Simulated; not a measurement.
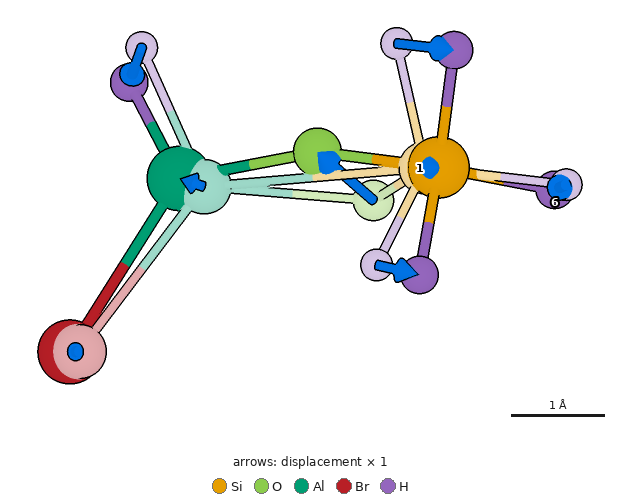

A relaxation of AlSiH$_{4}$OBr (coarse preliminary run). The starting structure is drawn faded, the final one solid; blue arrows show the displacements, at their true length. The two geometries are superimposed by the best rigid fit.

A ball-and-stick model, seen at a tilt.

The start comes from a force field.

Computed with RKS PBE-D4/def2-SVP. (force threshold 0.03 eV/Å; at most 200 steps)

> Describe the change and its energy.

The energy falls by 14.8 kcal/mol in 8 geometry steps. Largest force component: 2.1 eV/Å at the start, 0.021 eV/Å at the end. The atom that moves furthest after the best rigid fit is the O atom (1.12 Å). By element the largest moves are O 1.12 Å, H 1.06 Å, Al 0.30 Å, Si 0.29 Å, Br 0.22 Å. Some distances before and after: Al–Si 2.796 → 3.329 Å, Al–O 1.832 → 1.703 Å, Al–H 1.651 → 1.579 Å, H–Si 1.445 → 1.504 Å. Bond angles that change, for instance: Si–O–Al 104.3° → 161.4°, O–Si–H 114.2° → 109.3°, H–Si–H 104.7° → 108.9°. Among other motions, torsion angles change about Al–O by about 85°, O–Si by about 65°.

Timing: a run of the calculation behind this (8 atoms in its input) took 11 s of wall time on 4 threads of Arm Neoverse V2. Launch command: `dft run in.yaml --threads 4 --pin off --events-out ev --progress --plain --max-ram 10444MiB`. The host was shared, and the program was a development build.
